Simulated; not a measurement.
Ta3Se2 (R-3m, No. 166): the geometry relaxed with DFT PBE, scalar-relativistic, plane waves, PAW; the starting structure was generated, so it need not be a known form of this composition.

```xyz
15
Lattice="3.3170 0.0000 0.0000 -1.6585 2.8726 0.0000 0.0000 0.0000 29.6202" Properties=species:S:1:pos:R:3 pbc="T T T"
Ta    0.0000    0.0000    0.0000
Ta    0.0000    1.9151   25.6371
Ta    0.0000    0.0000   23.7299
Se    1.6585    0.9575   21.6252
Se    1.6585    0.9575   27.7419
Ta    1.6585    0.9575    9.8734
Ta    0.0000    0.0000    5.8903
Ta    1.6585    0.9575    3.9831
Se    0.0000    1.9151    1.8783
Se    0.0000    1.9151    7.9951
Ta    0.0000    1.9151   19.7468
Ta    1.6585    0.9575   15.7637
Ta    0.0000    1.9151   13.8565
Se    0.0000    0.0000   11.7518
Se    0.0000    0.0000   17.8685
```

What will an iDPC-like image along [100] show? Simulated as the projected potential of neutral atoms (B = 0.8 Å²) blurred by a 0.96 Å probe, the thin-sample limit of integrated differential phase contrast. The display is stretched by a gamma of 0.8; percentages refer to the linear signal.

Answer. The columns repeat on an oblique net of 2.87 × 9.92 Å with an angle of 96° (plane group p2). The brightest columns hold 1 Ta per repeat; in falling brightness follow 1 Se (about 60 %). Brightness is counted from the darkest point of the image. The closest visible columns (Ta and Se) are 2.11 Å apart in projection. Along the beam the structure repeats every 3.32 Å (by the cell; the image doesn't show it).

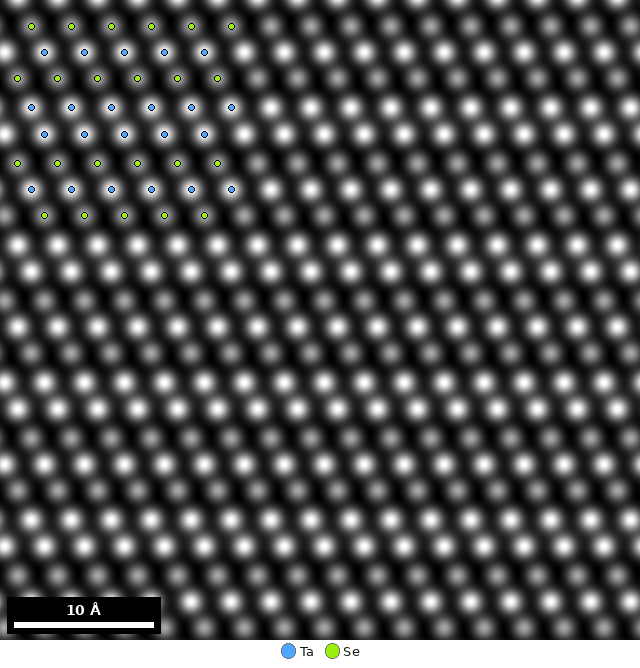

The simulated image, with the columns of the model marked in one corner.

The PBE cell relaxation behind this (5 atoms in its input) took 4 min (wall time) on one thread of Arm Neoverse V2, with a peak memory of 0.76 GiB. The command was `dft run input.yaml --threads 1 --pin off --max-ram 2560MiB --backend cpu --events-out ev --progress --plain --runs-dir out`. The host was shared with other jobs. The program was a development build.
